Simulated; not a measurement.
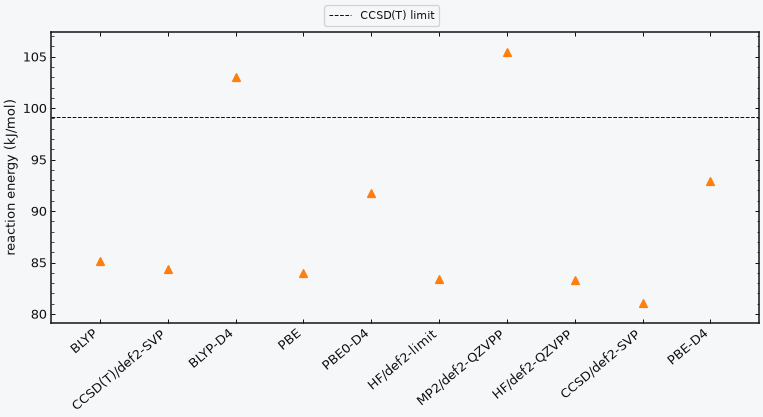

Electronic reaction energy of C₂H₉FGeOSi (CO[Si](C)(F)[GeH3]) + H₂ ([H][H]) → CH₇FGeSi (C[SiH](F)[GeH3]) + CH₄O (CO) (SMILES in brackets) at several levels (functionals in def2-TZVPP unless a basis is named), isolated molecules at PBE0-D4 triple-zeta geometries, minima by their frequencies, no zero-point or thermal terms. The line is frozen-core CCSD(T) at the basis limit (MP2 extrapolated from triple and quadruple zeta, plus CCSD(T) less MP2 in a smaller set). No dispersion term is added to BLYP and PBE. The distance of CCSD(T)/def2-SVP, MP2/def2-QZVPP and CCSD/def2-SVP to the limit includes basis error.

> What range do the values span, the line included?

From 81.1 kJ/mol (CCSD/def2-SVP) to 105.5 kJ/mol (MP2/def2-QZVPP).

> Which level comes closest to the line (CCSD(T) limit), and which misses most?

Closest BLYP-D4 (103.0 kJ/mol), against 99.2 kJ/mol; farthest CCSD/def2-SVP (81.1 kJ/mol).

Known limits of this run: no scalar relativity up to krypton; outer-core shells are correlated without core-valence functions, which makes the correlated values less sure; one conformer of each flexible molecule.
